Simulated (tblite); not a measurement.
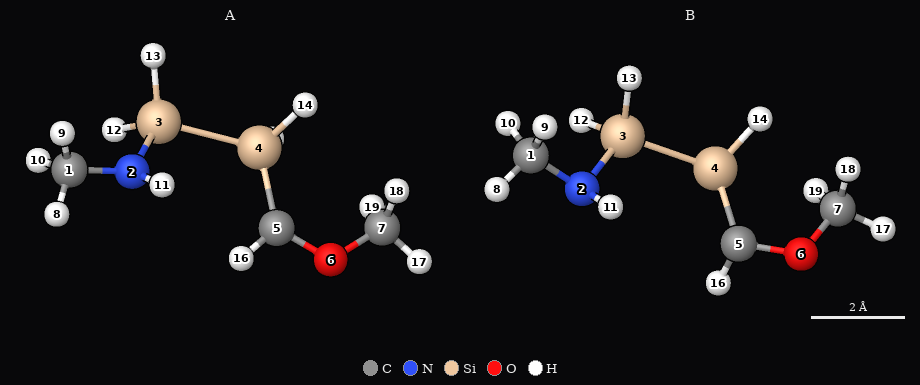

Two geometries of C3H12NOSi2 (multiplicity 2), drawn at one scale. One is the start of a relaxation, the other its converged end. A ball-and-stick model, seen at a tilt.

Method: GFN2-xTB geometry optimisation, gas phase (tblite). 

### Which of the two is the end point?

Structure A is the relaxed one. The energy falls by 117.0 kJ/mol in 160 geometry steps. The atom that moves furthest after the best rigid fit is an H atom (1.06 Å). By element the largest moves are H 1.06 Å, Si 0.47 Å, C 0.47 Å, N 0.45 Å, O 0.38 Å. Some distances before and after: C–Si 2.786 → 3.160 Å, Si–Si 2.208 → 2.287 Å, N–Si 1.779 → 1.721 Å, H–N 1.057 → 1.009 Å. Bond angles that change, for instance: C–N–Si 107.6° → 122.7°, Si–C–O 115.1° → 128.6°, Si–C–H 110.2° → 122.1°. Among other motions, groups turn about Si–Si by about 30°.

Time and hardware: the GFN2-xTB geometry optimisation behind this (19 atoms in its input) took 1.1 s of wall time on one thread of Arm Neoverse V2, with a peak memory of 0.18 GiB. The host was shared with other jobs.
